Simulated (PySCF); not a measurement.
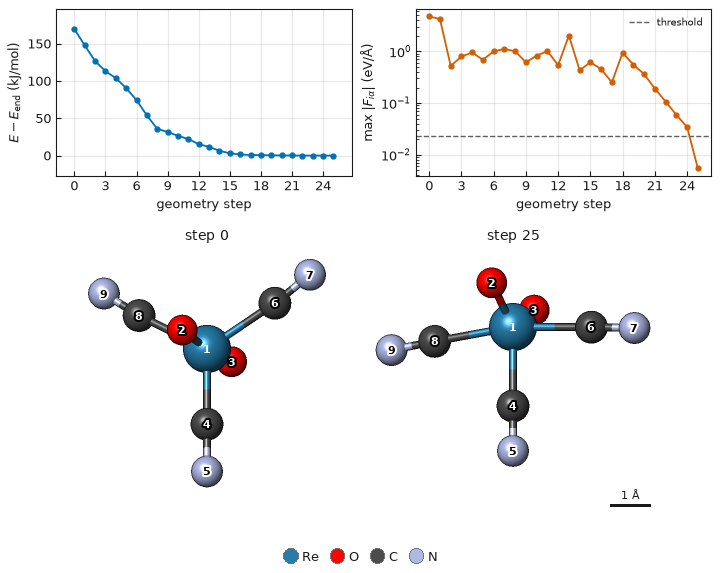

First and last geometry of a relaxation of ReC$_{3}$N$_{3}$O$_{2}$ (charge −1, multiplicity 2), with the history of the run. A ball-and-stick model, seen at a tilt.

Theory: UKS BP86, Re def2-SVP with ECP60, O def2-SVP, C def2-SVP, N def2-SVP; non-relativistic Hamiltonian with scalar-relativistic core potentials; density fitting (PySCF).

The input:
```
mol = gto.M(atom='''
Re     0.02129    -0.00000     0.00000
O     -0.05801     0.00000     1.78557
O     -0.05801     0.00000    -1.78557
C      2.00047    -0.00001     0.00000
N      3.24138    -0.00002     0.00000
C     -1.01829     1.85063    -0.00000
N     -1.68106     2.80819    -0.00000
C     -1.01831    -1.85061    -0.00000
N     -1.68109    -2.80817    -0.00000''',
    basis={'Re': 'def2-SVP', 'O': 'def2-SVP', 'C': 'def2-SVP', 'N': 'def2-SVP'},
    ecp={'Re': 'def2-SVP'},
    charge=-1, spin=1)
mf = dft.UKS(mol, xc='B88,P86')
mf.grids.atom_grid = (50, 194)  # f atoms: at least (60, 302), unpruned
mf = mf.density_fit()  # Re def2-universal-JKFIT, O def2-universal-JKFIT, C def2-universal-JKFIT, N def2-universal-JKFIT
mf.conv_tol = 1e-08; mf.max_cycle = 55
mf.kernel(dm0)
# quasi-Newton relaxation in Cartesian coordinates to a largest gradient under 0.00045 Eh/bohr
```

Command:
```bash
OMP_NUM_THREADS=4 python run.py
```

### Did the run converge, and what did it change?

It converged. Over 25 geometry steps the energy falls by 169.7 kJ/mol. The largest force component goes from 4.8 to 0.0055 eV/Å. The largest moves after the best rigid fit, 1.53 Å, are those of N7 and N9. By element the largest moves are N 1.53 Å, O 1.32 Å, C 0.71 Å, Re 0.58 Å. Some distances before and after: Re1–C4 1.979 → 2.076 Å, C4–N5 1.241 → 1.180 Å, Re1–O2 1.787 → 1.735 Å, Re1–C6 2.123 → 2.145 Å. Among the angles between lasting bonds that change: O2–Re1–O3 174.9° → 124.8°, C6–Re1–C8 121.3° → 169.8°, C4–Re1–C6 119.3° → 84.9°. The run took 3.1 min on 4 threads of Arm Neoverse V1, with other jobs on the host, peak memory 1.3 GiB.

```csv
step,"E − E(0), kJ/mol","largest force component, eV/Å"
0,0.00,4.7872
1,-21.88,4.2371
2,-42.90,0.5253
3,-56.41,0.7994
4,-65.87,0.9568
5,-79.15,0.6894
6,-95.30,1.0127
7,-115.78,1.1159
8,-133.94,1.0110
9,-138.02,0.6165
10,-143.23,0.8298
11,-147.42,1.0164
12,-154.43,0.5430
13,-157.95,2.0369
14,-163.31,0.4323
15,-166.60,0.6170
16,-168.20,0.4546
17,-169.01,0.2527
18,-169.05,0.9480
19,-169.35,0.5553
20,-169.45,0.3642
21,-169.57,0.1909
22,-169.64,0.1074
23,-169.67,0.0592
24,-169.69,0.0345
25,-169.69,0.0055
```

Limits of the set-up: the basis has no diffuse functions, which an anion needs.
